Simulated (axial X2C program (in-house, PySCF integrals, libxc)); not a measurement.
**Relativistic diatomic calculation, with input and output: SbP⁻**

- system: SbP⁻, single determinant with Ω = 5/2 (not the lowest found). The distance is the PBE0 minimum at charge −1.
- method: expectation values, HF and Kohn-Sham, two-component X2C with atomic mean-field Coulomb and Gaunt terms, Sb dyall-acv3z, P dyall-av3z (cores contracted) (axial X2C program (in-house, PySCF integrals, libxc))

Input:
```
{"zs": [51, 15], "q": -1, "bas": ["dyall-acv3z", "dyall-av3z"], "r0": 2.35, "levels": ["PBE0", "HF", "BHandHLYP", "LDA", "r2SCAN"], "nst": 3}
```

The line is the task of a batch: nuclear charges, charge, bases, the levels to run, a first guess of the distance and further settings. This report covers the levels named above. The log is that of the reference distance.

Hardware: 1 thread of Arm Neoverse N1, 54 GiB of memory available, shared host.

Launched within a batch (the task file carries these settings):
```bash
python <driver script> task.json out
```

The program's output:
```
two-component X2C + atomic mean field  PBE0
basis functions 202  fitting functions 1044  grid points 5080
iter        total energy     max residual
   1      -6814.254349058     4.57e+00
   2      -6819.631372736     7.25e-02
   3      -6819.512724094     1.07e-01
   4      -6819.775052237     9.54e-03
   5      -6819.775664439     8.14e-03
   6      -6819.777921038     6.61e-04
   7      -6819.777928781     1.87e-04
   8      -6819.777930245     8.67e-05
   9      -6819.777930566     3.18e-05
  10      -6819.777930595     1.27e-05
  11      -6819.777930599     3.47e-06
  12      -6819.777930599     1.30e-06
converged
one-electron -9733.92515243  Coulomb 2935.93350517  exact exchange -48.03572951  xc functional -147.09200676  nuclear repulsion 177.16436164  atomic mean-field constant -3.82290871
```

Expectation values by level of theory:

```tsv
quantity	PBE0	HF	BHandHLYP	LDA	r2SCAN
effective field for an electron dipole moment (GV/cm)	0.509	2.34	0.506	−0.430	1.02
field gradient at the first nucleus (a.u.)	−1.36	−1.49	−1.26	−1.34	−1.31
field gradient at the second nucleus (a.u.)	−0.414	−0.513	−0.441	−0.399	−0.384
A∥/gI, first nucleus (MHz)	−89.3	−73.9	−48.2	−59.5	−69.2
A∥/gI, second nucleus (MHz)	10.0	22.9	18.0	15.3	31.9
```

Each column comes from one determinant with 3 or more unpaired spinors, which can mix states, in a basis with contracted cores. The levels disagree widely: the effective field runs from −0.430 to 2.34 GV/cm and A∥/gI at the second nucleus runs from 10.0 to 31.9 MHz. They may not all have settled in the same state, and these values aren't reliable properties of the molecule.

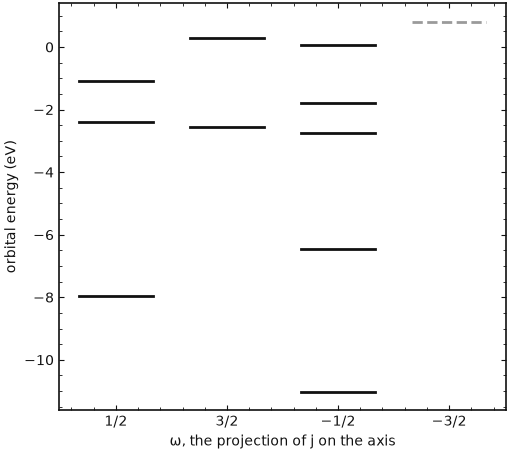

Orbital energies (PBE0) near the frontier at 2.29 Å, filled (solid) and empty (dashed). The highest filled spinor (3/2; 46 % Sb p, 24 % P p) lies at 0.30 eV, the lowest empty one (−3/2; 47 % P p, 44 % Sb p) at 0.80 eV. A filled level above zero is held only by the finite basis .

Results in brief:

- outcome: converged; the levels of theory disagree widely; a filled level lies above zero
- wall time: 7.4 s
- peak memory: 0.41 GiB

Notes:

The highest filled level (PBE0, up to 0.30 eV) lies above zero. That is common for anions, where the functional's self-interaction leaves the outer electrons unbound; only the finite basis holds them, so such levels depend on it.
